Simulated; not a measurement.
# La2O3 (P-3m1) under biaxial strain in the (0001) plane, that of a and b, part 2 of 3

Wanted: the shifts of the zone-centre modes of La2O3 (P-3m1) with strain.

DFT LDA, scalar-relativistic, plane waves, PAW; PAW set soft_1.

So far. Step 3 (Tight relaxation): The largest force component left is 0.45 meV/Å and the pressure is 0.000 GPa, within the tolerances set. The cell now holds 15.54 Å³/atom.

### Step 4. Modes at rest

The modes at rest are the reference of the series, and the response to a field gives the dielectric tensor and the Born charges.

Contents of input.yaml:

```yaml
crystal:
  lattice:
    - [3.8831065476, 0.0, 0.0]
    - [-1.9415532738, 3.3628689158, 0.0]
    - [0.0, 0.0, 5.9507248157]
  atoms:
    - { symbol: O, position: [0.6666666667, 0.3333333333, 0.353388712] }
    - { symbol: O, position: [0.3333333333, 0.6666666667, 0.646611288] }
    - { symbol: O, position: [0.0, 0.0, 0.0] }
    - { symbol: La, position: [0.6666666667, 0.3333333333, 0.7560294706] }
    - { symbol: La, position: [0.3333333333, 0.6666666667, 0.2439705294] }
kpoints:
  mp_grid: { grid: [9, 9, 4] }
hamiltonian:
  xc: lda
  pseudopotentials: { kind: paw, paw: { folder: soft_1 }, xc_functional: pbe }
scf:
  occupations: { method: fixed }
output:
  eigenvalues: true
phonons:
  method: dfpt
  dielectric: true
  rigid_motions: translations
```

Command:

```bash
dft run input.yaml --threads 8 --pin off --max-ram 16384MiB --backend cpu --events-out ev --progress --plain --runs-dir out
```

Numbers of over 12 decimals in the logs are rounded to 6 here.

The program printed:

```text
[...]
Crystal: 5 atoms, lattice volume = 77.707 Å³
Basis set: ecut = 420 eV, 1519 PW (Γ), exchange–correlation on 54×54×80 points (8 copies of the dense FFT grid, shifted against one another)
Bands: 25, of which v1, the nominal top of the filled ones, is band 20 counted from 1 (19 counted from 0)
Symmetry: 12 space group operations
k-points: 95 of 324 (irreducible under 2 space group operations, time reversal used)
[...]
SCF iter   1: F=—  HF=-13829.057061 eV  |F-HF|=—  |Δ(HF+E_count)|=         —  Δρ=7.10e-2  dr2=3.68e0  ethr=3.10e-3  ⟨swp⟩=4.0  Hψ=9681  notcnv=0  defer=154
[...]
SCF iter  11: F=-13828.310784 eV  HF=-13828.310784 eV  |F-HF|=1.09e-11  |Δ(HF+E_count)|=  1.60e-10  Δρ=2.36e-7  dr2=3.27e-11  ethr=1.00e-12  ⟨swp⟩=19.5  Hψ=19949  notcnv=0
SCF 1 converged in 11 iterations: F = -13828.310784 eV  dr2 = 3.27e-11
[...]
NSCF: frozen V_eff on 4 k-points
DFPT response loops at Γ: preconditioner auto → Resta (q_TF=auto, 2.442 Å⁻¹)  ε∞=4.0 (no band partly filled); β = 1.00, the filter's whole step (`scf.mixing.beta` (0.50) is not read by the response loops at its default; to damp them type it under 1.00, their step now; it binds the ground state too); Broyden in place of MSR1
── the response to a field inside a basis, on 10×10×4 k-points: an SCF that follows is theirs, and a resumed run solves both again ──
Bands: 21, of which v1, the nominal top of the filled ones, is band 20 counted from 1 (19 counted from 0)
k-points: 110 of 400 (irreducible under 4 space group operations)
[...]
Eigensolver: Dense (110 Hₖ)
SCF iter   1: F=—  HF=-13828.304710 eV  |F-HF|=—  |Δ(HF+E_count)|=         —  Δρ=3.86e-4  dr2=2.31e-5  ethr=1.00e-1
[...]
SCF iter   4: F=-13828.304701 eV  HF=-13828.304701 eV  |F-HF|=3.42e-8  |Δ(HF+E_count)|=   3.39e-7  Δρ=8.14e-6  dr2=4.35e-8  ethr=2.65e-9
SCF 1 converged in 4 iterations: F = -13828.304701 eV  dr2 = 4.35e-8
[...]
SCF converged after 11 iterations
Free energy (F): -13828.310784 eV
[...]
Internal energy: -13828.310784 eV  (E = F + TS)
E sigma→0 (E₀):  -13828.310784 eV
Fermi energy:    9.967762 eV
[...]
--- Band table (eV; the first three rows and the last of 95) ---
  k-point 0: bands = [... 16 lower, 8.1404, 9.4981, 9.4981, 9.7837, 14.2565, 14.4898, 14.4898, 15.3360, ... 1 higher]
  k-point 1: bands = [... 16 lower, 8.5789, 9.4547, 9.5599, 9.5599, 14.4137, 14.5813, 14.5813, 15.2842, ... 1 higher]
  k-point 2: bands = [... 16 lower, 8.8619, 9.0507, 9.6322, 9.6322, 14.6678, 14.6678, 14.6722, 15.0716, ... 1 higher]
  k-point 94: bands = [... 16 lower, 9.1962, 9.2125, 9.6690, 9.9565, 14.5091, 14.6888, 14.8168, 15.2725, ... 1 higher]
--- Phonons (Γ-DFPT): 6 representative perturbations + reference, on 95 of 324 k-points (Σ response iterations 23) ---
  k mesh reduced under 2 symmetry operations, with k and −k counted as one. Each operation leaves every solved perturbation unchanged. A smaller set is not considered because the run solves the response to a homogeneous field
  ASR residual: 2.282e-4 → 0.000e0 eV/Å²; symmetrization residual: 2.194e-6 eV/Å²
  ASR residual per site (eV/Å²): 1.10e-4 1.10e-4 2.28e-4 2.18e-5 2.18e-5
  Γ frequencies (cm⁻¹): 0.00 0.00 0.00 107.93 107.93 199.71 203.79 203.79 207.19 375.34 375.34 396.91 407.82 407.82 447.35
  ε∞ (high-frequency dielectric tensor):
        4.918936    -0.000000     0.000000
        0.000000     4.918936    -0.000000
        0.000000    -0.000000     4.875556
  ε⁰ (static dielectric tensor: ions relaxed, cell fixed):
       24.001964    -0.000000     0.000000
       -0.000000    24.001964    -0.000000
        0.000000    -0.000000    24.932880
  ε⁰ − ε∞ (ionic part):
       19.083028    -0.000000     0.000000
       -0.000000    19.083028    -0.000000
        0.000000    -0.000000    20.057324
  softest optical mode at Γ: 107.93 cm⁻¹; the repairs (sum rule, projections) moved no ω² at Γ by more than (2.11 cm⁻¹)²
  Born effective charges Z* (e; rows j = field, columns β = displacement):
    site 0:
        -2.85291   -0.00000   -0.00000
         0.00000   -2.85291   -0.00000
        -0.00000   -0.00000   -2.58736
    site 1:
        -2.85291   -0.00000   -0.00000
         0.00000   -2.85291   -0.00000
        -0.00000   -0.00000   -2.58736
    site 2:
        -2.74459   -0.00000   -0.00000
         0.00000   -2.74459   -0.00000
        -0.00000   -0.00000   -2.57290
    site 3:
         4.22521    0.00000    0.00000
        -0.00000    4.22521    0.00000
         0.00000    0.00000    3.87381
    site 4:
         4.22521    0.00000    0.00000
        -0.00000    4.22521    0.00000
         0.00000    0.00000    3.87381
  Z* charge neutrality: 1.875e-3 e pre-enforcement
  solved inside a basis spanned on kpoints, on 10×10×4 k-points, its susceptibility summed on 12×12×6: ε∞ is read to err by 1.3e-2, Z* by 1.4e-2 e (field_mesh: kpoints solves on kpoints); Z* is corrected for what the basis lacks
  optical modes at Γ without the LO–TO term, one row a degenerate level:
      ω (cm⁻¹)  modes    IR ((D/Å)²/amu)
        107.93      2             0.0000
        199.71      1             0.0000
        203.79      2            48.2248
        207.19      1            30.6955
        375.34      2            32.3072
        396.91      1             0.0000
        407.82      2             0.0000
        447.35      1             3.1421
  optical modes at Γ + LO–TO along q̂ = [1.0000, 0.0000, 0.0000]:
      ω (cm⁻¹)  modes    IR ((D/Å)²/amu)
        107.93      2             0.0000
        199.71      1             0.0000
        203.79      1            24.1124
        207.19      1            30.6955
        300.08      1             1.9471
        375.34      1            16.1536
        396.91      1             0.0000
        407.82      2             0.0000
[...]
optical modes at Γ + LO–TO along q̂ = [0.0000, 1.0000, 0.0000]:
      ω (cm⁻¹)  modes    IR ((D/Å)²/amu)
[...]
396.91      1             0.0000
        407.82      2             0.0000
        447.35      1             3.1421
        563.07      1            38.3189
  optical modes at Γ + LO–TO along q̂ = [0.0000, 0.0000, 1.0000]:
      ω (cm⁻¹)  modes    IR ((D/Å)²/amu)
        107.93      2             0.0000
        199.71      1             0.0000
        203.79      2            48.2248
        375.34      2            32.3072
        396.91      1             0.0000
        401.84      1             7.3586
        407.82      2             0.0000
        521.60      1            26.4791
```

Elapsed: 97 s, on 8 threads of Arm Neoverse N1, shared host; peak memory 1.2 GiB.

Numbers from this step:

| Property | Result |
| --- | --- |
| sum-rule residual before enforcement | 2.28e-4 eV/Å² |
| miss of the charge sum rule | 0.001875 e |
| estimated error of the dielectric tensor | 0.01279 |
| estimated error of the Born charges | 0.01404 e |
| point group | -3m |
| highest optical mode at the zone centre (no LO-TO term) | 447.4 cm⁻¹ |
| lowest optical zone-centre mode | 107.9 cm⁻¹ |
| mean high-frequency dielectric constant | 4.904 |
| largest Born charge (third of the trace) | 4.108 e |
| mean static dielectric constant | 24.31 |
| top of the zone-centre spectrum with the field | 563.1 cm⁻¹ |

Without the LO-TO term. Patterns of degenerate modes are one choice out of their space. The modes at Γ (shares of kinetic energy by element, %):

| mode | frequency (cm⁻¹) | symmetry | O % | La % |
| --- | --- | --- | --- | --- |
| 1 | 0.0 | acoustic | 15 | 85 |
| 2 | 0.0 | acoustic | 15 | 85 |
| 3 | 0.0 | acoustic | 15 | 85 |
| 4 | 107.9 | Eg | 2 | 98 |
| 5 | 107.9 | Eg | 2 | 98 |
| 6 | 199.7 | A1g | 4 | 96 |
| 7 | 203.8 | Eu | 91 | 9 |
| 8 | 203.8 | Eu | 91 | 9 |
| 9 | 207.2 | A2u | 87 | 13 |
| 10 | 375.3 | Eu | 94 | 6 |
| 11 | 375.3 | Eu | 94 | 6 |
| 12 | 396.9 | A1g | 96 | 4 |
| 13 | 407.8 | Eg | 98 | 2 |
| 14 | 407.8 | Eg | 98 | 2 |
| 15 | 447.4 | A2u | 99 | 1 |

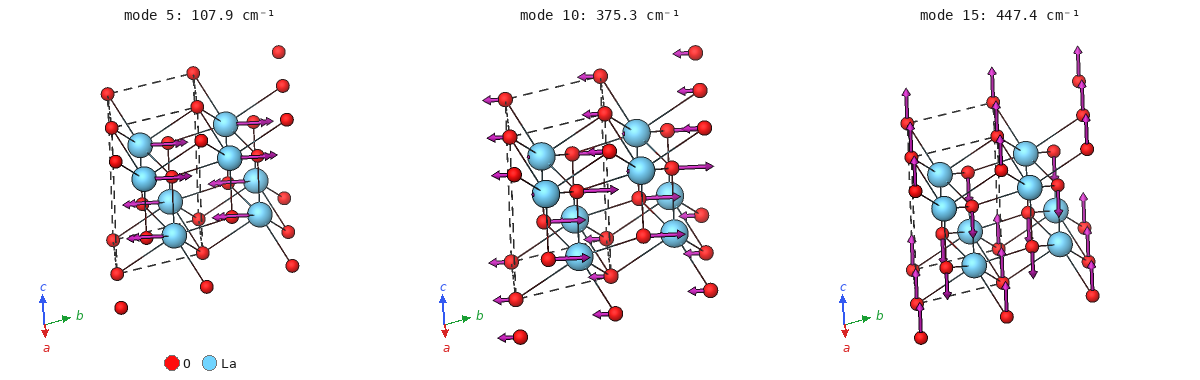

Displacement patterns of modes 5, 10 and 15 at Γ; arrows are exaggerated. Bonds to atoms that aren't drawn are left out. 2×2×1 cells are drawn. Some periodic images of atoms are drawn too.

Optical modes at the zone centre, without and with the macroscopic field of the longitudinal modes; each column is sorted by frequency, so a row need not hold one and the same mode. Modes with and without the field, by row:

```
rank among optical modes  no field (cm⁻¹)  q along (1, 0, 0) (cm⁻¹)  q along (0, 0, 1) (cm⁻¹)
                       1            107.9                     107.9                     107.9
                       2            107.9                     107.9                     107.9
                       3            199.7                     199.7                     199.7
                       4            203.8                     203.8                     203.8
                       5            203.8                     207.2                     203.8
                       6            207.2                     300.1                     375.3
                       7            375.3                     375.3                     375.3
                       8            375.3                     396.9                     396.9
                       9            396.9                     407.8                     401.8
                      10            407.8                     407.8                     407.8
                      11            407.8                     447.4                     407.8
                      12            447.4                     563.1                     521.6
```

Born charge (rows field, columns displacement) (e), principal values of the symmetric part by kind of site:

```
atom  atoms with these values    low  middle   high   mean
  O1                        2  -2.85   -2.85  -2.59  -2.76
  O3                        1  -2.74   -2.74  -2.57  -2.69
 La4                        2   3.87    4.23   4.23   4.11
```

In full for O3:

```
-2.74  0.00  0.00
 0.00 -2.74  0.00
 0.00  0.00 -2.57
```

High-frequency dielectric tensor:

```
4.92 0.00 0.00
0.00 4.92 0.00
0.00 0.00 4.88
```

Static dielectric tensor (ions relaxed, fixed cell):

```
24.00  0.00  0.00
 0.00 24.00  0.00
 0.00  0.00 24.93
```

Transverse modes. Lines of the infrared spectrum (strongest = 100):

```csv
position (cm⁻¹),label,relative intensity
108,Eg,0.0
200,A1g,0.0
204,Eu,100
207,A2u,64
375,Eu,67
397,A1g,0.0
408,Eg,0.0
447,A2u,6.5
```

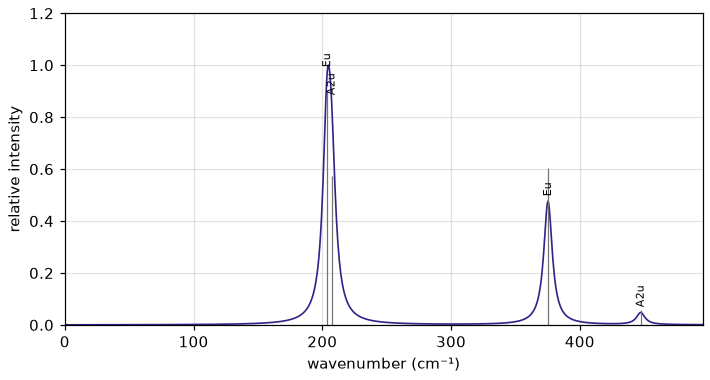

The infrared spectrum, broadened with Lorentzians of width 8 cm⁻¹; bars mark the lines.

Before it was imposed, the acoustic sum rule was missed by 2.3e-4 eV/Å² and the charge sum rule by 0.0019 e. Small misses are needed for a sound result but don't prove that mesh and cutoff are converged. The lowest optical mode is real, 108 cm⁻¹.

### Step 5. Relaxation of a member: biaxial strain of +4 % in the (0001) plane, that of a and b

The cell takes a biaxial strain of +4 % in the (0001) plane, that of a and b. The strained lengths are held, while the rest of the cell and the atoms relax.

input.yaml, the sections that differ from step 4:

```yaml
crystal:
  lattice:
    - [4.0384308095, 0.0, 0.0]
    - [-2.0192154047, 3.4973836724, 0.0]
    - [0.0, 0.0, 5.701616277]
  atoms:
    - { symbol: O, position: [0.6666666667, 0.3333333333, 0.3461683689] }
    - { symbol: O, position: [0.3333333333, 0.6666666667, 0.6538316311] }
    - { symbol: O, position: [0.0, 0.0, 0.0] }
    - { symbol: La, position: [0.6666666667, 0.3333333333, 0.7588281936] }
    - { symbol: La, position: [0.3333333333, 0.6666666667, 0.2411718064] }
output:
  forces: true
  stress: true
  eigenvalues: true
relax:
  adjacent_minimum: "off"
  f_tol: 0.001
  max_steps: 60
  cell: { stress_tol: 0.01, fix: [a, b, gamma] }
# kpoints, hamiltonian, scf: as in step 4
# phonons: removed
```

The program printed:

```text
[...]
Crystal: 5 atoms, lattice volume = 80.529 Å³
Basis set: ecut = 420 eV, 1567 PW (Γ)
Bands: 25, of which v1, the nominal top of the filled ones, is band 20 counted from 1 (19 counted from 0)
Symmetry: 12 space group operations
[...]
k-points: 43 of 324
[...]
cell:  # Å, volume = 79.3372 Å³
    - [4.038431, -2.8867584108479426e-11, -3.8318505122251515e-18]
    - [-2.019215, 3.497384, 5.74777576836145e-18]
    - [-5.409958046111266e-18, 6.246881468582748e-18, 5.617216]
  atoms:
    - { symbol: O, position: [0.666667, 0.333333, 0.343440] }
    - { symbol: O, position: [0.333333, 0.666667, 0.656560] }
    - { symbol: O, position: [0, 0, 0] }
    - { symbol: La, position: [0.666667, 0.333333, 0.760048] }
    - { symbol: La, position: [0.333333, 0.666667, 0.239952] }
[key lines of the parts left out:]
SCF converged after 7 iterations
Free energy (F): -13828.144528 eV
Fermi energy:    9.814527 eV
P = ⅓ Tr σ = -5.4186 GPa (-54.186 kbar)
```

The job ended after 16 s (8 threads; peak memory 0.5 GiB).

Relaxation path:

```csv
step,energy less that of the first step (eV),largest force component (eV/Å),pressure (GPa),volume (Å³)
1,0.0000,0.1061,-6.88,80.53
2,-0.0038,0.2373,-4.07,78.50
3,-0.0086,0.0440,-5.68,79.54
4,-0.0091,0.0157,-5.45,79.41
5,-0.0091,0.0016,-5.44,79.41
6,-0.0091,0.0000,-5.44,79.40
7*,-0.0067,0.0001,-5.49,79.40
8,-0.0069,0.0004,-5.42,79.34
9*,-0.0067,0.0003,-5.42,79.34
```

Relaxation steps marked * repeat the geometry before them on a plane-wave basis chosen anew for their cell, so energy and pressure can jump there. Relaxation step 2 was tried and not accepted.

Forces are held to the 12 operations that the run works with; a distortion that breaks them can't arise in this run.

```
conventional cell, symmetrised  before  after  change
                         a (Å)   4.038  4.038  -0.0 %
                         b (Å)   4.038  4.038  -0.0 %
                         c (Å)   5.702  5.617  -1.5 %
              volume (Å³/atom)   16.11  15.87  -1.5 %
```

The atoms that moved most (Å, as changes of fractional coordinates times the final cell):

```
atom     dx     dy      dz  length
  O2  0.000  0.000   0.015   0.015
  O1  0.000  0.000  -0.015   0.015
 La4  0.000  0.000   0.007   0.007
 La5  0.000  0.000  -0.007   0.007
```

Final coordinates:

```xyz
5
Lattice="4.0384 0.0000 0.0000 -2.0192 3.4974 0.0000 0.0000 0.0000 5.6172" Properties=species:S:1:pos:R:3 pbc="T T T"
O     2.0192    1.1658    1.9292
O     0.0000    2.3316    3.6880
O     0.0000    0.0000    0.0000
La    2.0192    1.1658    4.2694
La    0.0000    2.3316    1.3479
```

This step gave:

```
pressure          : -5.419 GPa
gap on the k-mesh : 3.379 eV
volume per atom   : 15.87 Å³
```

The largest force component left is 0.33 meV/Å.

(Continued in part 3 of 3.)

[Logs are printed without paths, hosts, clocks, repeated set-up lines and the standing remarks that a program may print on its own settings, such as how far it seeks lower states.]

[Hosts, paths, dates, database ids (printed as entryN), source tags and the programs' standing remarks are cut or masked in the printed files.]
